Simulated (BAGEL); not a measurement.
**C2H4ClF (1-chloro-1-fluoroethane) at HF/6-31G(d) (density fitting with qzvpp-jkfit, spherical functions)**

What is the vertical electron affinity of C2H4ClF (1-chloro-1-fluoroethane) at HF/6-31G* (density fitting with qzvpp-jkfit, spherical functions)? 

Program for the calculation: BAGEL 1.2.2.

## 1. The molecule

C2H4ClF: 8 atoms, total charge 0, spin state singlet. SMILES: `CC(F)Cl`. Geometry: relaxed at PBE0-D4/def2-TZVP.

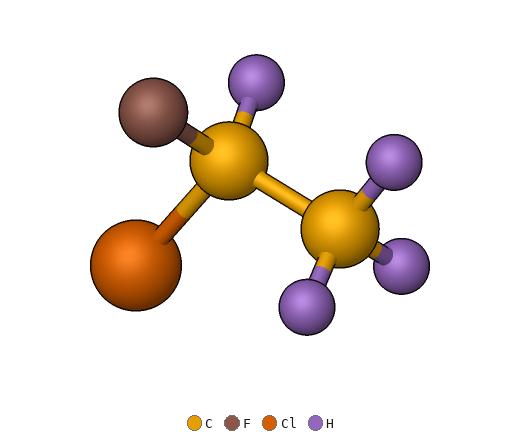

The structure, seen from a chosen angle (carbon amber, fluorine brown, chlorine orange, hydrogen purple).

## 2. The energy at HF/6-31G(d) (density fitting with qzvpp-jkfit, spherical functions)

File input.json:

```json
{ "bagel" : [

{
  "title" : "molecule",
  "basis" : "6-31gs.json",
  "df_basis" : "qzvpp-jkfit",
  "angstrom" : true,
  "geometry" : [
    { "atom" : "C", "xyz" : [    0.023800,    0.798000,   -0.063300 ] },
    { "atom" : "C", "xyz" : [   -0.053500,   -0.682200,    0.160900 ] },
    { "atom" : "F", "xyz" : [    1.025400,   -1.104300,    0.878600 ] },
    { "atom" : "Cl", "xyz" : [   -0.081400,   -1.566700,   -1.387100 ] },
    { "atom" : "H", "xyz" : [   -0.846800,    1.140400,   -0.622400 ] },
    { "atom" : "H", "xyz" : [    0.049700,    1.305200,    0.903700 ] },
    { "atom" : "H", "xyz" : [    0.927000,    1.044400,   -0.622300 ] },
    { "atom" : "H", "xyz" : [   -0.952100,   -0.992000,    0.696200 ] }
  ]
},
{
  "title" : "hf"
},
{
  "title" : "print",
  "file" : "orbitals.molden",
  "orbitals" : true
}

]}
```

The basis set 6-31G* is read from a file made from the Basis Set Exchange's data (not shown).

The run is started by

```sh
$ BAGEL_NUM_THREADS=1 BAGEL input.json > input.out
```

What it wrote:

```text
* using 1 threads per process

  ===============================================================
  ===============================================================

  *** Geometry ***

  { "atom" : "C", "xyz" : [      0.044975,      1.508001,     -0.119620 ] },
  { "atom" : "C", "xyz" : [     -0.101100,     -1.289171,      0.304057 ] },
  { "atom" : "F", "xyz" : [      1.937725,     -2.086825,      1.660313 ] },
  { "atom" : "Cl", "xyz" : [     -0.153824,     -2.960634,     -2.621239 ] },
  { "atom" : "H", "xyz" : [     -1.600220,      2.155044,     -1.176166 ] },
  { "atom" : "H", "xyz" : [      0.093919,      2.466471,      1.707745 ] },
  { "atom" : "H", "xyz" : [      1.751776,      1.973630,     -1.175977 ] },
  { "atom" : "H", "xyz" : [     -1.799208,     -1.874608,      1.315627 ] },

  Number of auxiliary basis functions:      427

  Since a DF basis is specified, we compute 2- and 3-index integrals:
    o Being stored without compression. Storage requirement is 0.016 GB

  Number of basis functions:       68
  Number of electrons      :       42

    * METHOD: MOLECULE                             0.14

  *** RHF ***

  === Nuclear Repulsion ===
   166.6486461740

      * DIIS with orbital gradients will be used.

  === RHF iteration (6-31gs.json) ===
      0       -636.84237187          0.01854339           0.04
      1       -636.94185700          0.01065584           0.03
      2       -636.97563250          0.00177419           0.03
      3       -636.97718370          0.00042313           0.04
      4       -636.97727895          0.00010138           0.04
      5       -636.97728864          0.00002445           0.04
      6       -636.97728931          0.00000731           0.04
      7       -636.97728936          0.00000224           0.04
      8       -636.97728936          0.00000070           0.03
      9       -636.97728936          0.00000028           0.04
     10       -636.97728936          0.00000008           0.04
     11       -636.97728936          0.00000003           0.04
     12       -636.97728936          0.00000001           0.03
    * SCF iteration converged.

    * Permanent dipole moment:
           (    0.535129,    -0.752947,    -0.287248) a.u.

    * METHOD: HF                                   0.56

    * METHOD: PRINT                                0.01

  ===============================================================
```

Run time: 0.88 s. Hardware: 1 thread of Arm Neoverse V2, shared host.

## 3. The doublet anion

File calc.json:

```json
{ "bagel": [

{
  "title": "molecule",
  "basis": "6-31gs.json",
  "df_basis": "qzvpp-jkfit",
  "angstrom": true,
  "geometry": [
    { "atom": "C", "xyz": [    0.023800,    0.798000,   -0.063300 ] },
    { "atom": "C", "xyz": [   -0.053500,   -0.682200,    0.160900 ] },
    { "atom": "F", "xyz": [    1.025400,   -1.104300,    0.878600 ] },
    { "atom": "Cl", "xyz": [   -0.081400,   -1.566700,   -1.387100 ] },
    { "atom": "H", "xyz": [   -0.846800,    1.140400,   -0.622400 ] },
    { "atom": "H", "xyz": [    0.049700,    1.305200,    0.903700 ] },
    { "atom": "H", "xyz": [    0.927000,    1.044400,   -0.622300 ] },
    { "atom": "H", "xyz": [   -0.952100,   -0.992000,    0.696200 ] }
  ]
},
{
  "title": "uhf",
  "charge": -1,
  "nopen": 1
},
{
  "title": "print",
  "file": "orbitals.molden",
  "orbitals": true
}

]}
```

The basis set 6-31G* is read from a file made from the Basis Set Exchange's data (not shown).

The run is started by

```sh
$ BAGEL_NUM_THREADS=1 BAGEL calc.json > calc.out
```

What it wrote:

```text
* using 1 threads per process

  ===============================================================
  ===============================================================

  *** Geometry ***

  { "atom" : "C", "xyz" : [      0.044975,      1.508001,     -0.119620 ] },
  { "atom" : "C", "xyz" : [     -0.101100,     -1.289171,      0.304057 ] },
  { "atom" : "F", "xyz" : [      1.937725,     -2.086825,      1.660313 ] },
  { "atom" : "Cl", "xyz" : [     -0.153824,     -2.960634,     -2.621239 ] },
  { "atom" : "H", "xyz" : [     -1.600220,      2.155044,     -1.176166 ] },
  { "atom" : "H", "xyz" : [      0.093919,      2.466471,      1.707745 ] },
  { "atom" : "H", "xyz" : [      1.751776,      1.973630,     -1.175977 ] },
  { "atom" : "H", "xyz" : [     -1.799208,     -1.874608,      1.315627 ] },

  Number of auxiliary basis functions:      427

  Since a DF basis is specified, we compute 2- and 3-index integrals:
    o Being stored without compression. Storage requirement is 0.016 GB

  Number of basis functions:       68
  Number of electrons      :       42

    * METHOD: MOLECULE                             0.14

  *** Open-shell HF ***

  === Nuclear Repulsion ===
   166.6486461740

      * DIIS with orbital gradients will be used.

  === UHF iteration (6-31gs.json) ===
      0       -636.66337148          0.03483817           0.07
      1       -636.79280924          0.01690932           0.06
      2       -636.81595190          0.00884111           0.07
      3       -636.82375975          0.00121203           0.07
      4       -636.82445441          0.00047871           0.07
      5       -636.82467840          0.00023829           0.07
      6       -636.82482100          0.00010647           0.07
      7       -636.82485159          0.00006065           0.07
      8       -636.82486168          0.00002766           0.07
      9       -636.82486359          0.00000907           0.07
     10       -636.82486375          0.00000483           0.07
     11       -636.82486378          0.00000202           0.07
     12       -636.82486379          0.00000082           0.07
     13       -636.82486380          0.00000047           0.07
     14       -636.82486380          0.00000032           0.07
     15       -636.82486380          0.00000020           0.07
     16       -636.82486380          0.00000012           0.07
     17       -636.82486380          0.00000007           0.07
     18       -636.82486380          0.00000003           0.07
     19       -636.82486380          0.00000002           0.06
     20       -636.82486380          0.00000001           0.07
    * SCF iteration converged.

    * S^2 (UHF) is 0.7603

    * Permanent dipole moment:
           (    0.067048,    -1.121741,    -0.979025) a.u.

    * METHOD: UHF                                  1.48

    * METHOD: PRINT                                0.01

  ===============================================================
```

Wall time 1.8 s (1 thread of Arm Neoverse V2, shared host).

## 4. What came out

Level: HF/6-31G* (density fitting with qzvpp-jkfit, spherical functions).

```
                                         quantity          value
                    singlet C2H4ClF: total energy  -636.97729 Eh
                   singlet C2H4ClF: dipole moment         2.46 D
                     singlet C2H4ClF: HOMO energy      -12.15 eV
                     singlet C2H4ClF: LUMO energy        5.23 eV
                   singlet C2H4ClF: HOMO–LUMO gap       17.37 eV
                      doublet anion: total energy  -636.82486 Eh
                              doublet anion: ⟨S²⟩          0.760
vertical electron affinity (to the doublet anion)      -4.148 eV
```

What this shows: The anion lies 4.15 eV (400 kJ/mol) above the neutral: the electron isn't bound at this level, and such a value depends on the basis. Without diffuse functions anions come out too high. Hartree–Fock misses the correlation that binds many anions.
